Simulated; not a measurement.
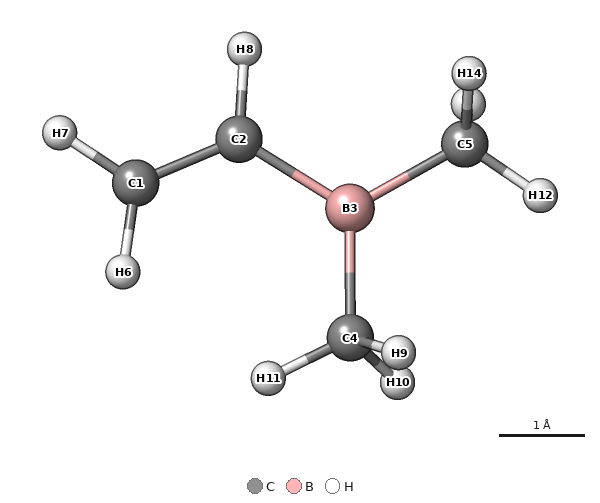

Figure 1. The structure (ball-and-stick view, seen at a tilt; atoms are numbered from 1 in the order of the input). Bond lengths as drawn: B–C 1.56 to 1.57 Å, C–C 1.33 Å and C–H 1.09 to 1.10 Å.

**Two runs on C4H9B**

System: C4H9B.
Method of the first run: RKS SPW92 (LDA)/def2-TZVPP.

The geometry comes from this level: PBE0-D4/def2-TZVP. Text and figures count atoms from 1; the logs count them from 0 in places.

### Input, the first run
```yaml
crystal:
  periodic: [false, false, false]
  atoms:
    - {symbol: C, position_ang: [-2.208707, -0.327416, 0.127694]}
    - {symbol: C, position_ang: [-1.184422, 0.250678, -0.503018]}
    - {symbol: B, position_ang: [0.307126, 0.092650, -0.079668]}
    - {symbol: C, position_ang: [0.747263, -0.769872, 1.152194]}
    - {symbol: C, position_ang: [1.392194, 0.834970, -0.937843]}
    - {symbol: H, position_ang: [-2.054968, -0.958347, 0.998292]}
    - {symbol: H, position_ang: [-3.239852, -0.200764, -0.191027]}
    - {symbol: H, position_ang: [-1.425445, 0.869073, -1.368989]}
    - {symbol: H, position_ang: [1.316823, -0.141342, 1.848115]}
    - {symbol: H, position_ang: [1.459231, -1.536156, 0.821201]}
    - {symbol: H, position_ang: [-0.046919, -1.264132, 1.713668]}
    - {symbol: H, position_ang: [2.422405, 0.699993, -0.602969]}
    - {symbol: H, position_ang: [1.325719, 0.510731, -1.984263]}
    - {symbol: H, position_ang: [1.176755, 1.910734, -0.964388]}
basis:
  gaussian: {orbitals: def2-TZVPP}
hamiltonian: {xc: lda}
output: {orbitals: {seedname: orbitals}}
```

Launched with:
```bash
dft run in.yaml --threads 4 --pin off --events-out ev --progress --plain --max-ram 10444MiB
```

Hardware: 4 threads of Arm Neoverse V2, 23 GiB of memory available, shared host.

### Output (the first run)
```
Functional definition: SPW92
  exchange = slater_x
  correlation = pw_c
1420 factors; their error is unknown
mean field evaluation 1: about -4901.0159 eV, gradient 9.9e1 eV
mean field evaluation 2: about -4869.1127 eV, gradient 1.4e2 eV
mean field evaluation 4: about -4922.4891 eV, gradient 2.3e1 eV
mean field evaluation 8: about -4923.9046 eV, gradient 2.7e-1 eV
mean field evaluation 16: about -4923.8727 eV, gradient 5.4e-4 eV
mean field -4923.87269868 eV, -180.9489841556 hartree, gradient 7.0e-5 eV, S^2 0.000000; 0 other end points of the search recorded, 0 dependent functions left out
reference -4923.87274241 eV, -180.9489857627 hartree; 19, 19 occupied and 262, 262 virtual orbitals, 1420 factors
Total energy: -4923.87274241 eV, -180.9489857627 hartree
```

The second run used a changed input.

### The two runs side by side

| quantity | the first run | the second run |
| --- | --- | --- |
| outcome | converged | converged |
| total energy (hartree) | −180.948986 | −182.325611 |
| HOMO (eV) | −7.16 | −10.31 |
| LUMO (eV) | −2.55 | 2.43 |
| basis functions | 281 | – |
| wall time (shared host) | 1.5 s | 3.7 min |

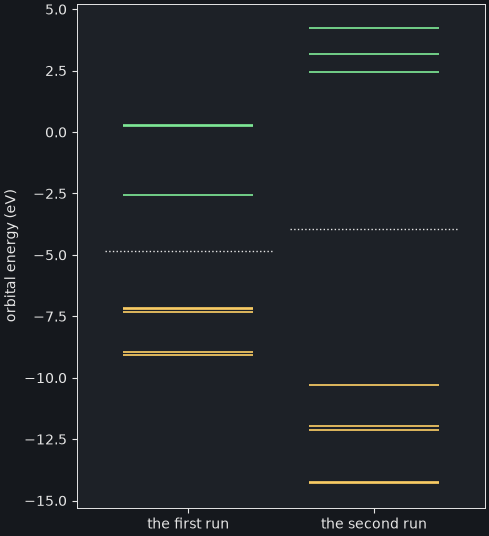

Figure 2. The five highest filled and three lowest empty orbital energies of the two runs; the dotted lines part filled from empty levels. The HOMO–LUMO gap is 4.61 eV in the first run and 12.74 eV in the second run.

Which change of the input explains these differences?

The change (lines with − go, lines with + come):
```diff
-hamiltonian: {xc: lda}
+correlation: {method: ccsd_t}
```

The total energies belong to different methods, so their difference says nothing on which is more stable or more accurate. The HOMO goes from −7.16 to −10.31 eV. The LUMO goes from −2.55 to 2.43 eV.

### Output (the second run)
```
Functional definition: HF
  exchange = exact_x
  correlation = 0
1630 factors; integrals over basis functions are off by at most 1.0e-3 eV
mean field evaluation 1: about -4932.9609 eV, gradient 4.1e1 eV
mean field evaluation 2: about -4933.1447 eV, gradient 4.1e1 eV
mean field evaluation 4: about -4937.6922 eV, gradient 3.7e0 eV
mean field evaluation 8: about -4937.7496 eV, gradient 2.3e-1 eV
mean field evaluation 16: about -4936.9065 eV, gradient 1.6e1 eV
mean field -4937.74990142 eV, -181.4589619500 hartree, gradient 1.7e-6 eV, S^2 0.000000; 0 other end points of the search recorded, 0 dependent functions left out
5 core orbitals not correlated: weight in the atoms' cores, before any rotation towards them, 1.000 or more for the frozen orbitals, at most 0.000 for the correlated occupied ones
reference -4937.74990142 eV, -181.4589619500 hartree; 14, 14 occupied and 262, 262 virtual orbitals, 1630 factors
second order -21.16504237 eV of doubles, -0.00000000 eV of singles
cycle   1  -22.02626895 eV  change   -8.6e-1 eV  update   9.2e-2
cycle   2  -22.55674960 eV  change   -5.3e-1 eV  update   2.8e-2
cycle   3  -22.64462035 eV  change   -8.8e-2 eV  update   1.2e-2
cycle   4  -22.64014047 eV  change    4.5e-3 eV  update   3.1e-3
cycle   5  -22.64017831 eV  change   -3.8e-5 eV  update   1.1e-3
cycle   6  -22.64020380 eV  change   -2.5e-5 eV  update   3.4e-4
cycle   7  -22.64014692 eV  change    5.7e-5 eV  update   1.1e-4
cycle   8  -22.64017550 eV  change   -2.9e-5 eV  update   5.0e-5
cycle   9  -22.64017714 eV  change   -1.6e-6 eV  update   1.8e-5
perturbative correction -0.94255777 eV, -0.0346383591 hartree
Total energy: -4961.33263633 eV, -182.3256114730 hartree
```
